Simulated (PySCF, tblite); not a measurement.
**C5H11AlOSi: geometry, infrared bands and NMR shifts**

Aim: predict the infrared bands and NMR shifts of C5H11AlOSi (`C[O][AlH][C@H]1C=CC[SiH2]1`).

Computed with tblite 0.8.0 and PySCF 2.14.0, with density-fitted response routines of our own, on a single molecule in the gas phase. Atoms are numbered from 0 throughout.

### 1 The starting structure

19 atoms, charge 0, multiplicity 1; geometry from: force field or distance geometry start.

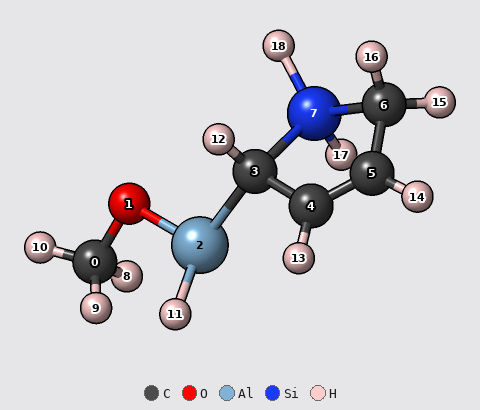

As it starts; carbon dark grey, oxygen red, aluminium light blue, silicon blue, hydrogen pink, atoms numbered.

### 2 Relaxing the molecule with GFN2-xTB

What the job is given:

```
{"job": {"kind": "relax", "xc": "GFN2-xTB", "basis": "xTB"}, "charge": 0, "multiplicity": 1}
C      3.815400     0.409300    -0.652300
O      2.507600     0.459900    -1.163700
Al     1.455600    -0.389700     0.095400
C     -0.483100    -0.508700    -0.457100
C     -1.304600    -1.194800     0.566000
C     -2.475900    -0.728500     0.799300
C     -2.946100     0.459000     0.068600
Si    -1.300400     1.193300    -0.433500
H      3.947500     1.260100     0.047400
H      3.889300    -0.553700    -0.086900
H      4.554500     0.496900    -1.447600
H      2.031800    -1.769800     0.668600
H     -0.581600    -0.989600    -1.415600
H     -0.893700    -2.098900     1.090200
H     -3.152900    -1.197200     1.569600
H     -3.500300     1.158200     0.743000
H     -3.517800     0.210000    -0.841800
H     -0.748300     2.009400     0.617500
H     -1.306600     1.784100    -1.759300
```

The run is started by

```sh
$ OMP_NUM_THREADS=1 python probes_run.py task.json out
```

The driver reads the jobs from task.json and runs them one after another.

Log:

```text
step      E/eV     max force
  0    -629.37717    3.944
  1    -629.68747    2.978
  2    -629.93344    1.788
  3    -630.14799    1.897
  4    -630.26126    1.414
  5    -630.39475    0.513
  6    -630.41584    0.402
  7    -630.46469    0.467
  8    -630.48723    0.535
  9    -630.52419    0.450
 10    -630.55183    0.385
 11    -630.58060    0.376
 12    -630.60636    0.406
 13    -630.63247    0.422
 14    -630.65335    0.379
 15    -630.67150    0.441
 16    -630.69218    0.460
 17    -630.71654    0.426
 18    -630.74760    0.424
 19    -630.78902    0.523
 20    -630.83771    0.673
 21    -630.88772    0.755
 22    -630.93316    0.590
 23    -630.96191    0.403
 24    -630.96338    0.420
 25    -630.99370    0.260
 26    -631.00130    0.211
 27    -631.01143    0.160
 28    -631.01731    0.200
 29    -631.02611    0.209
 30    -631.03271    0.260
 31    -631.04135    0.263
 32    -631.04975    0.238
 33    -631.05714    0.186
 34    -631.06289    0.169
 35    -631.06838    0.198
 36    -631.07458    0.282
 37    -631.08147    0.272
 38    -631.08681    0.153
 39    -631.08987    0.125
 40    -631.09203    0.131
 41    -631.09426    0.115
 42    -631.09621    0.120
 43    -631.09768    0.107
 44    -631.09898    0.094
 45    -631.10066    0.151
 46    -631.10264    0.158
 47    -631.10426    0.095
 48    -631.10521    0.070
 49    -631.10593    0.076
 50    -631.10678    0.103
 51    -631.10788    0.119
 52    -631.10913    0.090
 53    -631.11047    0.088
 54    -631.11203    0.088
 55    -631.11392    0.105
 56    -631.11593    0.113
 57    -631.11756    0.113
 58    -631.11879    0.113
 59    -631.12003    0.095
 60    -631.12158    0.118
 61    -631.12353    0.119
 62    -631.12570    0.096
 63    -631.12794    0.094
 64    -631.13028    0.128
 65    -631.13278    0.139
 66    -631.13519    0.133
 67    -631.13728    0.132
 68    -631.13897    0.125
 69    -631.14106    0.113
 70    -631.14337    0.124
 71    -631.14569    0.142
 72    -631.14893    0.150
 73    -631.15150    0.107
 74    -631.15276    0.115
 75    -631.15368    0.107
 76    -631.15451    0.058
 77    -631.15583    0.079
 78    -631.15653    0.067
 79    -631.15730    0.060
 80    -631.15798    0.062
 81    -631.15879    0.057
 82    -631.15947    0.055
 83    -631.15997    0.051
 84    -631.16046    0.055
 85    -631.16102    0.066
 86    -631.16182    0.059
 87    -631.16266    0.050
 88    -631.16316    0.052
 89    -631.16368    0.056
 90    -631.16415    0.059
 91    -631.16460    0.059
 92    -631.16501    0.054
 93    -631.16548    0.052
 94    -631.16603    0.057
 95    -631.16660    0.073
 96    -631.16729    0.055
 97    -631.16788    0.048
 98    -631.16809    0.049
 99    -631.16856    0.051
100    -631.16906    0.052
101    -631.16971    0.059
102    -631.17040    0.059
103    -631.17106    0.049
104    -631.17157    0.044
105    -631.17191    0.034
106    -631.17218    0.043
107    -631.17244    0.034
108    -631.17263    0.022
109    -631.17275    0.020
110    -631.17284    0.019
111    -631.17295    0.026
112    -631.17309    0.035
113    -631.17325    0.039
114    -631.17341    0.033
115    -631.17357    0.029
116    -631.17374    0.030
117    -631.17391    0.026
118    -631.17406    0.026
119    -631.17419    0.021
120    -631.17431    0.025
121    -631.17447    0.032
122    -631.17469    0.036
123    -631.17492    0.030
124    -631.17513    0.032
125    -631.17531    0.034
126    -631.17553    0.033
127    -631.17586    0.038
128    -631.17632    0.050
129    -631.17695    0.064
130    -631.17778    0.079
131    -631.17903    0.102
132    -631.18075    0.146
133    -631.18178    0.131
134    -631.17798    0.404
135    -631.18512    0.107
136    -631.18636    0.060
137    -631.18869    0.118
138    -631.18800    0.300
139    -631.19164    0.078
140    -631.19281    0.110
141    -631.19538    0.081
142    -631.19613    0.103
143    -631.19722    0.073
144    -631.19806    0.067
145    -631.19884    0.090
146    -631.19949    0.068
147    -631.19987    0.055
148    -631.20023    0.047
149    -631.20066    0.054
150    -631.20101    0.063
151    -631.20141    0.059
152    -631.20193    0.056
153    -631.20237    0.052
154    -631.20281    0.057
155    -631.20320    0.044
156    -631.20360    0.043
157    -631.20409    0.049
158    -631.20457    0.045
159    -631.20489    0.045
160    -631.20523    0.043
161    -631.20572    0.059
162    -631.20614    0.059
163    -631.20656    0.047
164    -631.20695    0.043
165    -631.20736    0.042
166    -631.20777    0.040
167    -631.20808    0.044
168    -631.20830    0.040
169    -631.20852    0.050
170    -631.20873    0.053
171    -631.20898    0.044
172    -631.20917    0.024
173    -631.20927    0.019
174    -631.20934    0.020
175    -631.20947    0.029
176    -631.20959    0.029
177    -631.20970    0.027
178    -631.20981    0.020
179    -631.20995    0.026
180    -631.21011    0.025
181    -631.21025    0.024
182    -631.21035    0.019
183    -631.21045    0.027
184    -631.21056    0.030
185    -631.21074    0.025
186    -631.21091    0.026
187    -631.21108    0.032
188    -631.21129    0.042
189    -631.21162    0.072
190    -631.21213    0.080
191    -631.21284    0.095
192    -631.21363    0.075
193    -631.21476    0.095
194    -631.21616    0.101
195    -631.21895    0.140
196    -631.22083    0.155
197    -631.22305    0.151
198    -631.22407    0.117
199    -631.22584    0.121
200    -631.22741    0.097
201    -631.22923    0.082
202    -631.23062    0.053
203    -631.23146    0.064
204    -631.23216    0.047
205    -631.23270    0.042
206    -631.23305    0.044
207    -631.23333    0.042
208    -631.23371    0.042
209    -631.23394    0.040
210    -631.23408    0.030
211    -631.23419    0.030
212    -631.23430    0.020
213    -631.23440    0.019
214    -631.23444    0.013
215    -631.23448    0.013
216    -631.23450    0.010
217    -631.23452    0.010
```

Hardware: 1 thread of Arm Neoverse N1, shared host.

The steps of the relaxation: (not every step is listed)

```csv
step,energy from step 0 (eV),largest force (eV/Å)
0,0.0000,3.9443
1,-0.3103,2.9781
2,-0.5563,1.7876
3,-0.7708,1.8971
4,-0.8841,1.4138
5,-1.0176,0.5133
6,-1.0387,0.4016
7,-1.0875,0.4674
8,-1.1101,0.5345
28,-1.6401,0.2005
48,-1.7280,0.0696
68,-1.7618,0.1251
88,-1.7860,0.0519
108,-1.7955,0.0225
128,-1.7992,0.0499
148,-1.8231,0.0472
168,-1.8311,0.0398
188,-1.8341,0.0423
208,-1.8565,0.0420
212,-1.8571,0.0200
213,-1.8572,0.0190
214,-1.8573,0.0134
215,-1.8573,0.0130
216,-1.8573,0.0102
217,-1.8573,0.0099
```

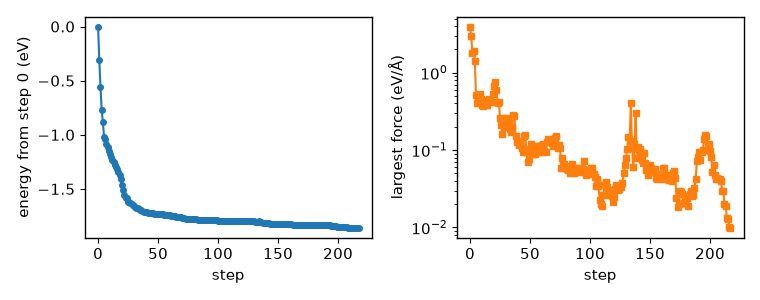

Energy and largest force along the relaxation.

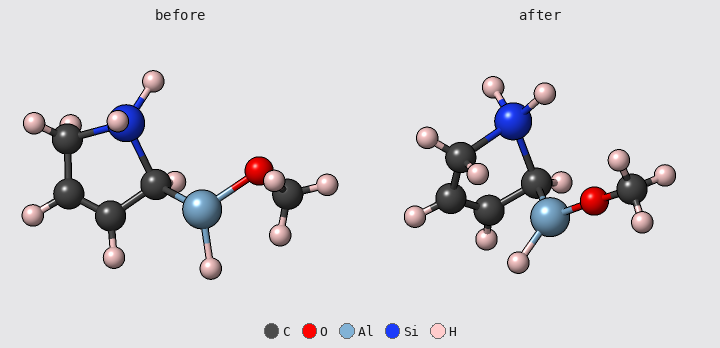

The geometry before (left) and after (right).

Distances of close pairs at the start and the end, largest changes first:

| bond | before (Å) | after (Å) | change (Å) |
| --- | --- | --- | --- |
| O1–Al2 | 1.848 | 1.649 | -0.199 |
| Al2–H11 | 1.602 | 1.531 | -0.071 |
| C4–C5 | 1.282 | 1.337 | +0.055 |
| C5–H14 | 1.128 | 1.079 | -0.048 |
| C4–H13 | 1.123 | 1.081 | -0.042 |
| C6–Si7 | 1.871 | 1.906 | +0.035 |
| Si7–H17 | 1.441 | 1.469 | +0.028 |
| C0–H9 | 1.119 | 1.092 | -0.027 |

The next job starts from the end point, and lists it.

### 3 Infrared spectrum with GFN2-xTB

What the job is given:

```
{"job": {"kind": "ir", "xc": "GFN2-xTB", "basis": "xTB"}, "charge": 0, "multiplicity": 1}
C      3.419428     0.783585    -0.113887
O      2.207717     0.099721     0.012060
Al     0.803893    -0.744991     0.195325
C     -0.665176    -0.897203    -1.202758
C     -1.619535    -1.536772    -0.270353
C     -2.107158    -0.770103     0.711118
C     -1.671641     0.653460     0.691689
Si    -1.236827     0.917763    -1.144916
H      3.294661     1.826583     0.187539
H      4.176744     0.320033     0.522596
H      3.761919     0.751780    -1.150608
H      0.625887    -1.519724     1.503778
H     -0.585456    -1.383940    -2.171331
H     -1.865246    -2.584951    -0.366962
H     -2.775273    -1.133449     1.477060
H     -0.703305     0.734943     1.244737
H     -2.373278     1.325044     1.178152
H     -0.250200     1.984578    -1.357375
H     -2.446956     1.182892    -1.938162
```

Log:

```text
mode    cm-1     km/mol
  1     -24.0      0.01
  2      52.9      0.77
  3      81.5      1.81
  4     104.2      2.99
  5     156.4      1.59
  6     196.3      4.15
  7     220.6     11.94
  8     229.7     12.22
  9     335.8     21.92
 10     393.5     12.37
 11     460.5     52.43
 12     477.8      8.52
 13     499.7     51.48
 14     558.8     73.34
 15     605.2     50.16
 16     635.1    122.68
 17     649.6     15.74
 18     687.1     76.07
 19     721.5    103.73
 20     751.8      8.39
 21     774.9     77.24
 22     785.8    189.12
 23     806.5    124.86
 24     865.9      2.06
 25     895.8     22.17
 26    1005.3      1.14
 27    1024.3      9.39
 28    1088.0     17.68
 29    1120.5     25.03
 30    1141.8      0.09
 31    1143.8      0.27
 32    1173.2     15.22
 33    1209.9     37.65
 34    1212.8    256.88
 35    1312.1     12.36
 36    1417.6      0.84
 37    1421.2      3.30
 38    1481.5      2.02
 39    1484.4      3.08
 40    1622.4     21.68
 41    1837.0    285.52
 42    2203.1    496.98
 43    2220.2    210.07
 44    2631.9    180.10
 45    2954.4     37.95
 46    2958.7     34.92
 47    2971.2     48.93
 48    2985.8     25.08
 49    3017.2     33.20
 50    3055.8     33.87
 51    3081.1     65.68
```

Hardware: 1 thread of Arm Neoverse N1, shared host.

Which atoms move in the most intense modes:

| cm⁻¹ | km/mol | atoms |
| --- | --- | --- |
| 635 | 122.7 | H18 31 %, Si7 13 %, H11 12 %, C5 10 % |
| 786 | 189.1 | H17 26 %, H18 23 %, Si7 15 % |
| 806 | 124.9 | C6 21 %, C3 20 %, Si7 15 %, H16 13 % |
| 1213 | 256.9 | O1 53 %, C0 28 % |
| 1837 | 285.5 | H11 96 % |
| 2203 | 497.0 | H18 70 %, H17 26 % |
| 2220 | 210.1 | H17 71 %, H18 27 % |
| 2632 | 180.1 | H15 93 % |

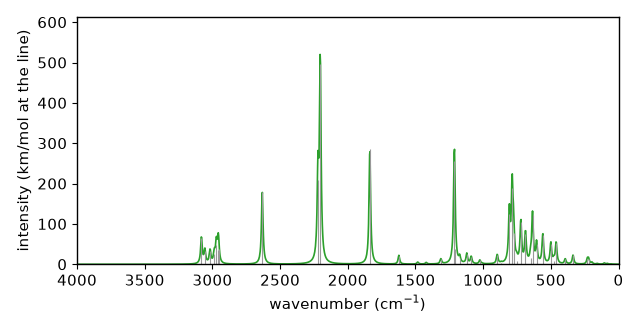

The infrared spectrum from these modes, unscaled. Lines are broadened to a width of 14 cm⁻¹ (Lorentzian).

### 4 NMR shieldings: PBE0/pcSseg-1

Same as in step 3 but for these lines:

```diff
@@ -1,2 +1,2 @@
-{"job": {"kind": "ir", "xc": "GFN2-xTB", "basis": "xTB"}, "charge": 0, "multiplicity": 1}
+{"job": {"kind": "nmr", "xc": "PBE0", "basis": "pcSseg-1"}, "charge": 0, "multiplicity": 1}
 C      3.419428     0.783585    -0.113887
```

Method: GIAO PBE0/pcSseg-1 NMR shielding, non-relativistic, gas phase.

Log:

```text
coarse grid: 16584 points
cycle   1  E = -803.4968497583  dE =  9.827e-01  |g| = 8.246e-01  |ddm| = 3.951e+00
cycle   2  E = -803.2484228286  dE =  2.484e-01  |g| = 1.382e+00  |ddm| = 1.894e+00
cycle   3  E = -803.6307966427  dE = -3.824e-01  |g| = 1.538e-01  |ddm| = 1.353e+00
cycle   4  E = -803.6347057597  dE = -3.909e-03  |g| = 7.148e-02  |ddm| = 1.970e-01
cycle   5  E = -803.6360305902  dE = -1.325e-03  |g| = 9.313e-03  |ddm| = 8.083e-02
cycle   6  E = -803.6360489302  dE = -1.834e-05  |g| = 2.900e-03  |ddm| = 1.336e-02
cycle   7  E = -803.6360508302  dE = -1.900e-06  |g| = 1.251e-03  |ddm| = 4.205e-03
final grid: 150160 points
cycle   8  E = -803.6932935667  dE = -2.180e-05  |g| = 1.222e-02  |ddm| = 3.038e-02
cycle   9  E = -803.6932536890  dE =  3.988e-05  |g| = 1.866e-02  |ddm| = 2.295e-02
cycle  10  E = -803.6933243116  dE = -7.062e-05  |g| = 1.688e-03  |ddm| = 1.485e-02
cycle  11  E = -803.6933249358  dE = -6.242e-07  |g| = 2.414e-04  |ddm| = 1.571e-03
cycle  12  E = -803.6933249473  dE = -1.151e-08  |g| = 1.043e-04  |ddm| = 3.727e-04
cycle  13  E = -803.6933249499  dE = -2.532e-09  |g| = 3.581e-05  |ddm| = 1.260e-04
cycle  14  E = -803.6933249502  dE = -2.967e-10  |g| = 1.444e-05  |ddm| = 4.891e-05
converged SCF energy = -803.6933249502

GIAO shielding tensors (ppm)
atom      isotropic    diamagn.    paramagn.     s11        s22        s33       span
  0 C      130.347     237.752    -107.405    102.245    104.684    184.111     81.866
  1 O      266.008     403.499    -137.492    221.824    249.262    326.937    105.113
  2 Al     427.985     796.273    -368.289    375.609    420.599    487.746    112.136
  3 C      162.231     259.327     -97.096    137.937    163.169    185.588     47.651
  4 C       42.330     257.743    -215.414    -67.336     41.327    152.998    220.334
  5 C       61.564     257.116    -195.553    -47.656     76.634    155.712    203.369
  6 C      165.078     258.765     -93.687    146.297    167.610    181.327     35.029
  7 Si     358.278     880.176    -521.898    269.157    382.656    423.020    153.863
  8 H       27.314      27.960      -0.646     22.736     25.321     33.887     11.151
  9 H       27.247      26.209       1.038     22.769     24.846     34.128     11.359
 10 H       27.291      27.148       0.143     22.852     25.064     33.956     11.104
 11 H       28.265      30.407      -2.142     24.087     26.349     34.360     10.273
 12 H       30.146      32.981      -2.835     25.818     27.240     37.381     11.563
 13 H       25.245      31.936      -6.691     23.547     25.620     26.568      3.020
 14 H       25.604      31.580      -5.976     23.319     25.387     28.105      4.785
 15 H       31.273      32.839      -1.566     27.672     29.894     36.252      8.580
 16 H       29.728      31.031      -1.303     25.296     26.876     37.013     11.717
 17 H       26.740      30.175      -3.435     23.212     25.177     31.830      8.618
 18 H       27.170      29.341      -2.171     23.147     24.474     33.888     10.741
```

Run time: 72 s. Hardware: 1 thread of Arm Neoverse N1, shared host; peak memory 0.93 GiB.

Shifts follow as δ = σ(reference) − σ, with reference shieldings (ppm) from runs at the same level and on the same kind of geometry: ¹H TMS 31.72, ¹³C TMS 186.9, ²⁹Si TMS 349.2, ¹⁷O H2O 336.1, ²⁷Al AlH4- 490.0. The references are single molecules in the gas phase, so shifts against H2O, NH3, PH3, H3PO4 or CFCl3 are not on the usual liquid scales and can be off by tens of ppm. Shifts against hydride references such as AlH4− lie on their own scale. Atoms listed in one row are averaged.

| atoms | environment | σ (ppm) | δ (ppm) |
| --- | --- | --- | --- |
| C4 | alkene CH | 42.3 | 144.6 |
| C5 | alkene CH | 61.6 | 125.4 |
| C0 | methyl carbon bonded to O | 130.3 | 56.6 |
| C3 | allylic sp3 CH bonded to Al and Si | 162.2 | 24.7 |
| C6 | allylic sp3 CH2 bonded to Si | 165.1 | 21.8 |
| H13 | hydrogen on an alkene CH | 25.25 | 6.47 |
| H14 | hydrogen on an alkene CH | 25.60 | 6.11 |
| H17 | hydrogen on a silicon bonded to 2 C, in a 5-membered ring | 26.74 | 4.98 |
| H18 | hydrogen on a silicon bonded to 2 C, in a 5-membered ring | 27.17 | 4.55 |
| H8, H9, H10 | hydrogen on a methyl carbon bonded to O | 27.28 | 4.43 |
| H11 | hydrogen on an aluminium bonded to C, O | 28.27 | 3.45 |
| H16 | hydrogen on an allylic sp3 CH2 bonded to Si | 29.73 | 1.99 |
| H12 | hydrogen on an allylic sp3 CH bonded to Al and Si | 30.15 | 1.57 |
| H15 | hydrogen on an allylic sp3 CH2 bonded to Si | 31.27 | 0.44 |
| O1 | oxygen bonded to C, Al | 266.0 | 70.1 |
| Al2 | aluminium bonded to C, O, H | 428.0 | 62.0 |
| Si7 | silicon bonded to 2 C, 2 H, in a 5-membered ring | 358.3 | -9.1 |

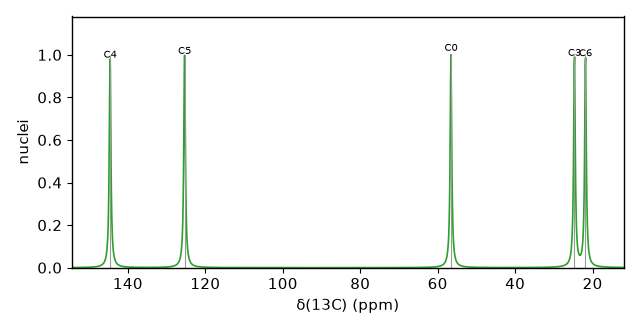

¹³C lines at the computed shifts, without couplings. Lines are broadened to a width of 0.49 ppm (Lorentzian).

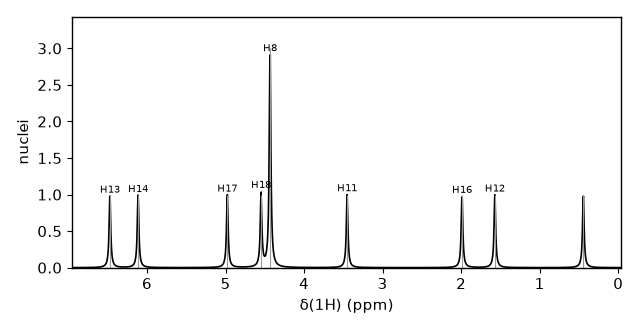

¹H lines at the computed shifts, without couplings. Lines are broadened to a width of 0.02 ppm (Lorentzian).

The run also stored atomic charges by several schemes (e):

| atoms | Mulliken | IAO | Hirshfeld | ESP fit |
| --- | --- | --- | --- | --- |
| C0 | 0.04 | -0.18 | -0.03 | -0.18 |
| O1 | -0.76 | -0.65 | -0.30 | -0.40 |
| Al2 | 1.02 | 0.95 | 0.49 | 0.76 |
| C3 | -0.80 | -0.71 | -0.24 | -0.46 |
| C4 | -0.08 | -0.14 | -0.05 | -0.11 |
| C5 | -0.15 | -0.20 | -0.07 | -0.27 |
| C6 | -0.55 | -0.53 | -0.15 | -0.23 |
| Si7 | 0.67 | 0.75 | 0.33 | 0.33 |

IAO charges:

C0 -0.18; O1 -0.65; Al2 0.95; C3 -0.71; C4 -0.14; C5 -0.20; C6 -0.53; Si7 0.75; H8 0.14; H9 0.14; H10 0.14; H11 -0.23; H12 0.16; H13 0.16; H14 0.15; H15 0.13; H16 0.16; H17 -0.12; H18 -0.12

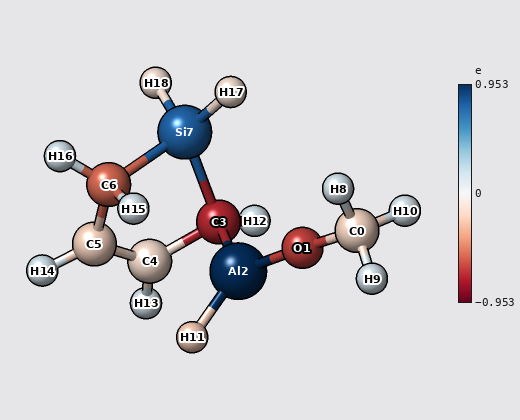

IAO charges, as colours on the atoms.

Mayer bond orders: C0–O1 0.89, O1–Al2 0.95, Al2–C3 0.71, C3–C4 0.99, C4–C5 1.80, C5–C6 1.02, C6–Si7 0.87, Si7–C3 0.90.

Ring of atoms C3, C4, C5, C6, Si7: NICS(0) -4.5, NICS(1) -5.4, NICS(1)zz -4.8 ppm (means of both faces).

### 5 Results

| quantity | value |
| --- | --- |
| strongest single infrared mode (GFN2-xTB) | 2203 cm⁻¹, 497 km/mol |
| zero-point energy (GFN2-xTB) | 86.8 kcal/mol |
| ¹³C shifts against TMS (PBE0/pcSseg-1) | 144.6, 125.4, 56.6, 24.7, 21.8 ppm |
| ¹H shifts against TMS (PBE0/pcSseg-1, means over atoms taken as alike) | 6.47, 6.11, 4.98, 4.55, 4.43, 3.45, 1.99, 1.57, 0.44 ppm |
| ¹⁷O shifts against H2O (PBE0/pcSseg-1) | 70.1 ppm |
| ²⁷Al shifts against AlH4- (PBE0/pcSseg-1) | 62.0 ppm |
| ²⁹Si shifts against TMS (PBE0/pcSseg-1) | -9.1 ppm |

In words: The optimisation took 217 steps and gained 1.857 eV; among the close pairs (by a distance rule), O1–Al2 changed most, from 1.848 to 1.649 Å. The lowest mode is imaginary (24i cm⁻¹), so the xTB geometry is not a minimum. The strongest single mode, at 2203 cm⁻¹, moves mainly H18. Unscaled tight-binding wavenumbers are off by several per cent, some by more. Its intensities can rank the bands wrongly. At PBE0/pcSseg-1: The widest tensor belongs to C4: span 220 ppm, with a paramagnetic part of -215 ppm.
